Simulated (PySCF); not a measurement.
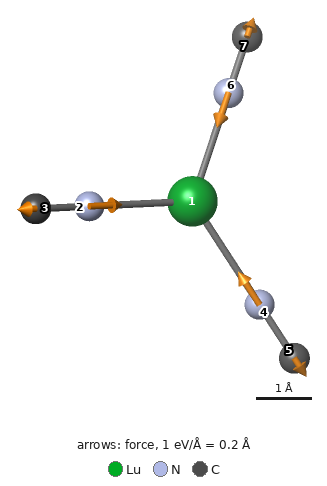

Starting geometry of LuC₃N₃ with the computed forces as orange arrows. The picture is a ball-and-stick view, seen at a tilt.

All numbers below come from RKS BP86, Lu lcecp-1-SVP with ECP60, N def2-SVP, C def2-SVP; non-relativistic Hamiltonian with scalar-relativistic core potentials; density fitting in PySCF 2.14.0. Settings: symmetry kept (D3h).

> What follows when this structure is relaxed?

It isn't relaxed: the largest force vector, on N atoms, is 3.68 eV/Å. The final displacements follow the starting forces only in part (cosine between the two patterns 0.36). The largest moves after the best rigid fit, 0.12 Å, are those of N2, N4 and N6. Largest moves by element: N 0.12 Å, C 0.10 Å. Lu stays in place. Among the contacts that change: Lu1–N2 2.274 → 2.150 Å, N2–C3 1.180 → 1.200 Å. Over 4 geometry steps the energy falls by 37.5 kJ/mol. The largest force component goes from 3.7 to 0.0022 eV/Å. Cost: 31 s on 2 threads of Intel(R) Xeon(R) Platinum 8375C CPU @ 2.90GHz (Ice Lake), with other jobs on the host, peak memory 0.94 GiB.
